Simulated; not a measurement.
Computed with the in-house radial solver: scalar-relativistic Kohn-Sham, PBE, spin-polarised, spherical densities, point nucleus. The occupation of the 4f shell is varied from Cf³⁺ ([Xe] 4f13 5d10 5f10 6s2 6p6 (high spin)) to Cf²⁺ ([Rn] 5f10 (high spin)), with spherical fractional occupations. Wanted, and plotted below: the total energy less the straight line between the end points, and the eigenvalue of 4f↓ (the dashed line is minus the energy to take the whole electron out).

The curve is convex (below the straight line), with the largest deviation among the points computed, −4.73 eV, at 0.5. The end points differ by 547.0 eV, the energy to take the electron out. The eigenvalue, which is the slope of the energy (Janak's theorem), moves from −566.8 eV at 0 to −528.9 eV at 1; for a straight line it would stay constant, and a parabola would sag by an eighth of this change, scaled to a whole electron, 4.74 eV. Convexity is the mark of the delocalisation error, which puts fractional charges too low; for p, d and f shells the spherical spreading of the fraction adds to it. The shell lies under occupied ones, so the straight line is a guide here rather than an exact condition.

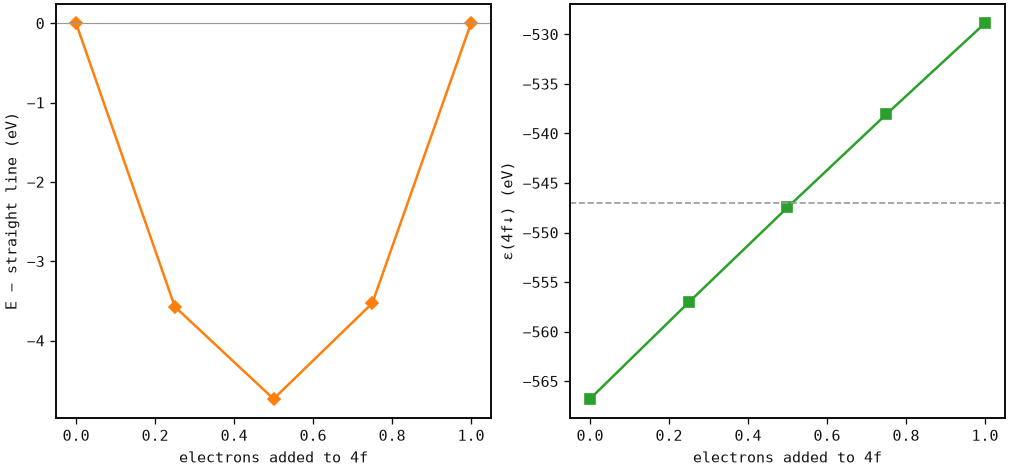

Run times: 5 timed runs behind this took 0.4 to 0.43 s of wall time each (median 0.41 s), on one thread (processor not recorded).
